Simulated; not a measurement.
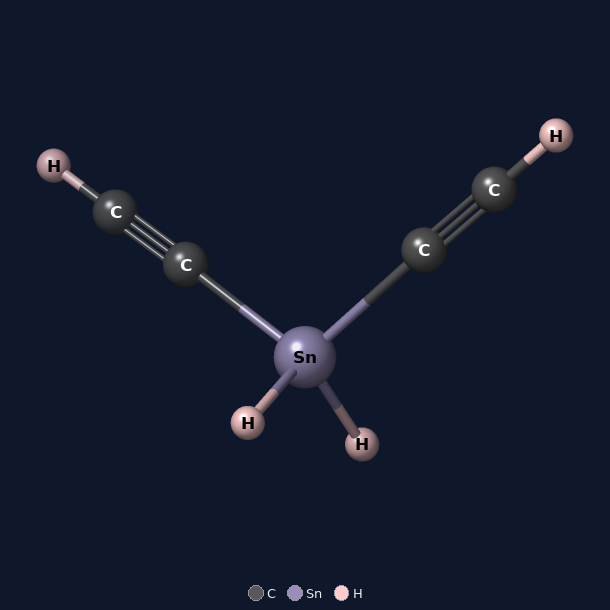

The structure as it stands in the input.

The calculation was set up as follows.

```yaml
crystal:
  periodic: [false, false, false]
  atoms:
    - {symbol: C, position_ang: [1.778880, 2.162188, 0.086329]}
    - {symbol: C, position_ang: [1.316410, 1.049399, 0.129489]}
    - {symbol: Sn, position_ang: [0.556434, -0.881384, 0.212962]}
    - {symbol: C, position_ang: [-1.474925, -0.774603, -0.205006]}
    - {symbol: C, position_ang: [-2.656266, -0.734517, -0.443475]}
    - {symbol: H, position_ang: [2.181513, 3.148637, 0.046640]}
    - {symbol: H, position_ang: [1.318422, -1.829472, -0.971632]}
    - {symbol: H, position_ang: [0.768543, -1.494061, 1.782168]}
    - {symbol: H, position_ang: [-3.700511, -0.692585, -0.654575]}
basis:
  gaussian: {orbitals: def2-SVP}
hamiltonian: {xc: {name: PBE}}
md: {timestep: 0.5 fs, n_steps: 30, ensemble: nvt_langevin, temperature: 300, initial_velocities: maxwell_boltzmann, friction: 0.01, seed: 684}
```

It was started with:

```sh
dft run in.yaml --threads 4 --pin off --events-out ev --progress --plain --max-ram 10444MiB
```

What the program printed (its end):

```
mean field -10030.66886781 eV, -368.6202818606 hartree, gradient 2.4e-5 eV, S^2 0.000000; 1 other end points of the search recorded, 0 dependent functions left out
the calculation of the forces begins
reference -10030.66890988 eV, -368.6202834064 hartree; 25, 25 occupied and 77, 77 virtual orbitals, 1155 factors
md step    30: t =    15.00 fs  T =   176.0 K  F+E_penalty+E_count = -10030.66886781 eV  E_kin = 0.204753 eV  (28 SCF iters)
Total energy: -10030.66890988 eV, -368.6202834064 hartree
Atom 0 at     1.823392     2.144463     0.085851 Å, force     0.994936     2.515893    -0.200053 eV/Å
Atom 1 at     1.369163     1.030671     0.131421 Å, force    -0.841295    -1.910952    -0.085190 eV/Å
Atom 2 at     0.542211    -0.861310     0.208433 Å, force     0.030407    -0.361164     0.876139 eV/Å
Atom 3 at    -1.483959    -0.788869    -0.251698 Å, force     2.080790    -0.044774     0.408398 eV/Å
Atom 4 at    -2.676283    -0.770491    -0.430502 Å, force    -2.272202     0.196884    -0.508371 eV/Å
Atom 5 at     2.216243     3.153749     0.006959 Å, force    -0.012993    -0.132311     0.079313 eV/Å
Atom 6 at     1.350610    -2.016705    -0.688530 Å, force     0.308393    -0.305585    -0.732660 eV/Å
Atom 7 at     0.823480    -1.457272     1.806563 Å, force    -0.241144     0.135697     0.107515 eV/Å
Atom 8 at    -3.732797    -0.686750    -0.647661 Å, force    -0.046892    -0.093688     0.054909 eV/Å
Dipole moment:    -0.038006     0.060198    -0.064753 e Å
```

Self-consistency was reached.

Timing: the run behind this (9 atoms in its input) needed 26 s (wall time) on 4 threads of Arm Neoverse V1. The host was shared with other jobs. The program was a development build.
